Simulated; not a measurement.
CH₇FOSi₃

| atom | x (Å) | y (Å) | z (Å) |
| --- | --- | --- | --- |
| C | -0.0041 | -2.2515 | -0.6231 |
| F | -1.5270 | 1.9164 | -2.3514 |
| O | 0.4733 | -2.5005 | -1.7089 |
| Si | -0.7851 | -0.5022 | -0.2829 |
| Si | 0.5328 | 0.6901 | 1.2753 |
| Si | -0.8261 | 0.4390 | -2.4459 |
| H | 0.0121 | -3.0331 | 0.1880 |
| H | -2.1506 | -0.6926 | 0.3002 |
| H | -0.1061 | 2.0060 | 1.5669 |
| H | 0.6512 | -0.0889 | 2.5435 |
| H | 1.8959 | 0.9165 | 0.7135 |
| H | -1.6316 | -0.3908 | -3.3826 |
| H | 0.5529 | 0.6264 | -2.9713 |

Geometry: B3LYP/def2-SVP.

Level of theory: isolated molecule in a Gaussian basis; Kohn-Sham density functional theory, functional PBE0.

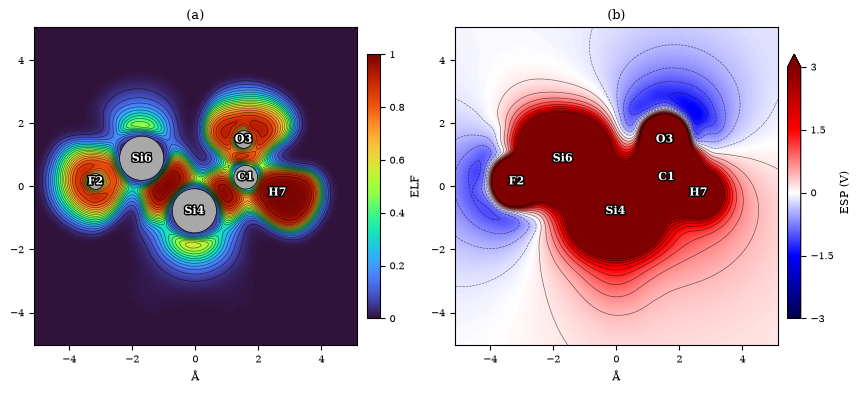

Figure 1. (a) electron localisation function; (b) molecular electrostatic potential on the plane of atoms C1, Si4 and Si6. Grey discs cover the atomic cores in the ELF map.

> What does the map show?

Atoms in the plane: C, F, O, Si and H.
C–O (1.21 Å): the ELF peaks at about 0.85 between the atoms (a short, multiple covalent bond).
Si–F (1.64 Å): the ELF peaks at about 0.85 in the valence shell of F, 0.6 Å from its nucleus, and is about 0.45 at the midpoint.
C–Si (1.95 Å): the ELF peaks at about 1 between the atoms: a shared electron pair.
Si–Si (2.36 Å): the ELF peaks at about 1 between the atoms: a shared electron pair.
C–H (1.13 Å): the ELF climbs to about 1 towards the hydrogen, as it does in any bond to H; an ordinary covalent bond to hydrogen.
The ELF also peaks beside F2 and O3, away from the bonds: lone-pair regions.
In this plane, outside the dense part of the molecule, the potential is most negative (−1.6 V) near O3.

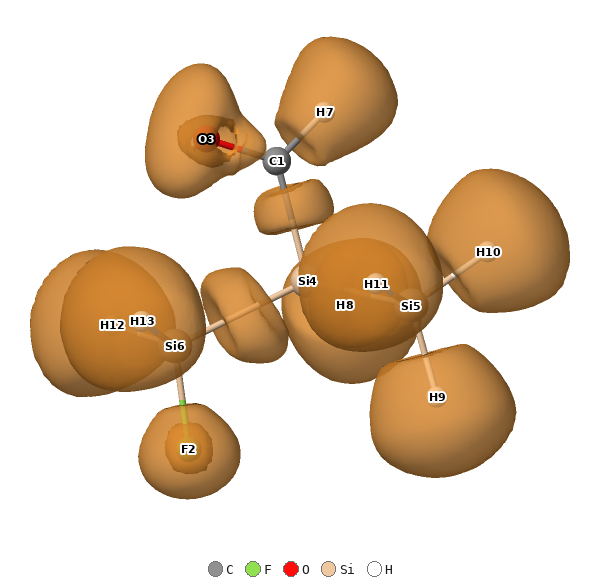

Figure 2. Isosurface of the ELF at 0.75 (orange), seen at a tilt. Only the valence region is drawn (cores and ρ < 0.01 e/Å³ removed).

> Identify the bonds, lone pairs and shells in this picture.

The surface consists of one region between bonded C–Si atoms (shared pairs), two regions between bonded Si–Si atoms (shared pairs), seven regions around hydrogen nuclei, one region on O in which the atom's valence shell and bonds are merged and one region wrapped around F (its lone pairs, merged into a ring or cap).

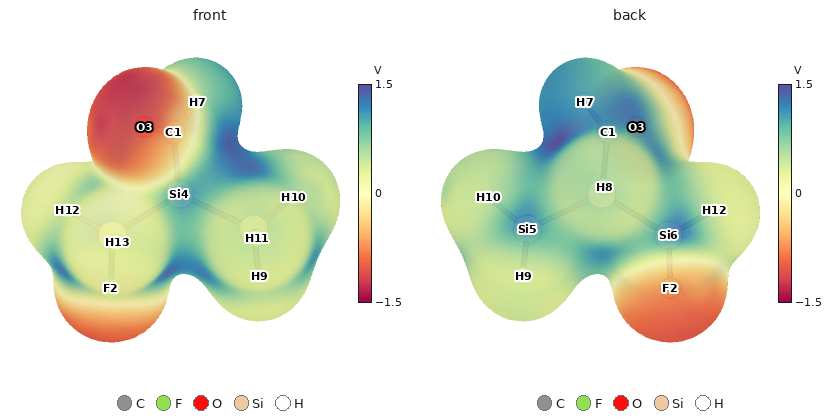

Figure 3. The electrostatic potential painted on the density surface at 0.002 e/bohr³, seen from the front and from behind; red is negative and blue positive.

> Which sites attract a positive test charge, and which a negative one?

A positive charge is drawn to the negative regions and a negative charge to the positive ones. The most negative region (about −1.3 V) lies over O3, the most positive (about +1.4 V) over C1, Si4, Si5 and Si6. O3 is a likely acceptor of a hydrogen bond.

Timing: the run behind this (13 atoms in its input) took 9.9 s of wall time on 2 threads of Intel Xeon Platinum 8259CL (Skylake/Cascade Lake). The command was `dft run input.yaml --threads 2 --pin off --max-ram 5220MiB --events-out events.jsonl --progress --plain --runs-dir runs`. The host was shared, and the program was a development build.
